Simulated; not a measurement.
```sh
dft run in.yaml --threads 2 --pin off --events-out ev --progress --plain --max-ram 4352MiB
```

```yaml
crystal:
  periodic: [false, false, false]
  atoms:
    - {symbol: Al, position_ang: [-0.615174, 0.994099, 0.199209]}
    - {symbol: C, position_ang: [1.492002, -1.290822, 0.220842]}
    - {symbol: C, position_ang: [0.673568, -0.399390, 0.218933]}
    - {symbol: S, position_ang: [-0.754798, 2.205862, 2.000206]}
    - {symbol: H, position_ang: [-1.545703, 1.280547, -1.037921]}
    - {symbol: H, position_ang: [-1.733795, 2.974624, 1.492166]}
    - {symbol: H, position_ang: [2.214217, -2.075996, 0.224982]}
basis:
  gaussian: {orbitals: def2-TZVPP}
hamiltonian: {xc: pbe0, dispersion: d4}
output: {orbitals: {seedname: orbitals}}
```

What structure does this define?

Formula C₂H₃AlS. This geometry has Cs symmetry. All atoms lie on one plane. Coordination: 1 Al trigonal planar; 2 C linear; 1 S bent.

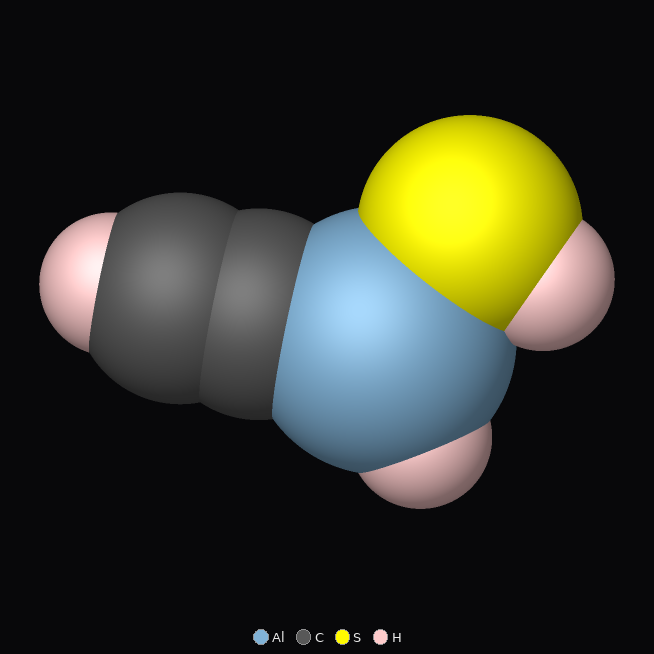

Run time: the PBE0-D4/def2-TZVPP run behind this (7 atoms in its input) took 2.6 s of wall time on 2 threads of Arm Neoverse V2. The host was shared, and the program was a development build.
